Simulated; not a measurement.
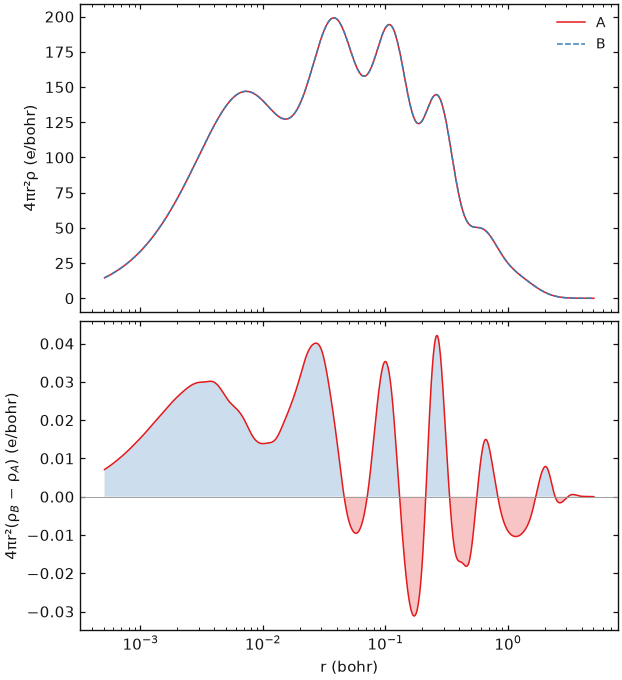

The Es³⁺ ion in [Rn] 5f10 (high spin) was computed by two methods: PBEsol; Wu-Cohen GGA. Both runs are scalar-relativistic, spin-polarised and spherical. Computed with the in-house radial solver.

The plot shows both radial densities and the radial density of run B less that of run A; on the logarithmic r axis, areas aren't charges.

A is PBEsol and B is Wu-Cohen GGA.

**How do the two densities differ?**

B holds 0.012 electrons more than A where the difference is positive (most at r = 0.26 bohr) and as many fewer where it is negative (most at r = 0.17 bohr), out of 96 electrons.

Cost: of two timed runs behind this, the shorter needed 0.49 s of wall time and the longer 0.51 s, on one thread (processor not recorded).
